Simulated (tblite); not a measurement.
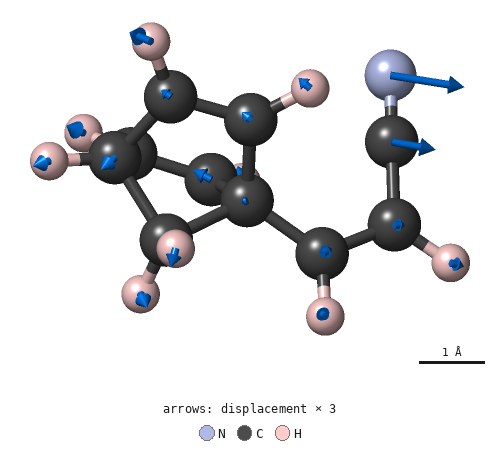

A relaxation of C$_{10}$H$_{9}$N. The starting structure is drawn; blue arrows show the displacements, magnified 3 times. The two geometries are superimposed by the best rigid fit.

The picture is a ball-and-stick view, seen at a tilt.

These are results of GFN2-xTB geometry optimisation, gas phase (tblite 0.8.0), not measurements. 

Q: Which element moves most?

A: Nitrogen: up to 0.39 Å, against 0.23 Å for carbon.

Q: Describe the change and its energy.

A: Over 50 geometry steps the energy falls by 47.2 kJ/mol. The N atom moves most after the best rigid fit: 0.39 Å. By element the largest moves are N 0.39 Å, C 0.23 Å, H 0.19 Å. Among the contacts that change: C–C 1.467 → 1.521 Å, C–C 1.481 → 1.534 Å, C–C 1.436 → 1.481 Å, C–H 1.109 → 1.073 Å. Bond angles that change, for instance: H–C–H 117.3° → 110.0°, C–C–H 123.6° → 116.4°, C–C–H 121.9° → 115.0°.

Timing: the GFN2-xTB geometry optimisation behind this (20 atoms in its input) took 0.31 s on 2 threads of AMD EPYC 9R45, with a peak memory of 0.18 GiB. The host was shared with other jobs.
